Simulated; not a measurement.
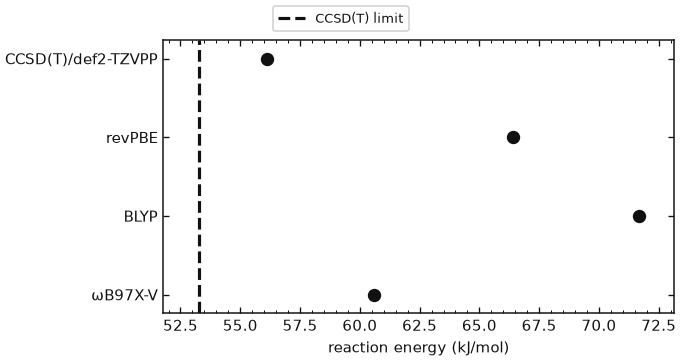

Electronic reaction energy of BNH₃OF (NB(O)F) + CH₄FN (NCF) → CH₆BFN₂O (NB(O)NCF) + HF (F) (SMILES in brackets) at several levels (functionals in def2-TZVPP unless a basis is named), isolated molecules at PBE0-D4 triple-zeta geometries, minima by their frequencies, no zero-point or thermal terms. The line is frozen-core CCSD(T) at the basis limit (MP2 extrapolated from triple and quadruple zeta, plus CCSD(T) less MP2 in a smaller set). No dispersion term is added to revPBE and BLYP. The distance of CCSD(T)/def2-TZVPP to the limit includes basis error.

Q: Which level comes closest to the line (CCSD(T) limit), and which misses most?

A: Closest CCSD(T)/def2-TZVPP (56.1 kJ/mol), against 53.3 kJ/mol; farthest BLYP (71.7 kJ/mol).

Q: What range do the values span, the line included?

A: From 53.3 kJ/mol (CCSD(T) limit) to 71.7 kJ/mol (BLYP).

Caveats: one conformer of each flexible molecule.
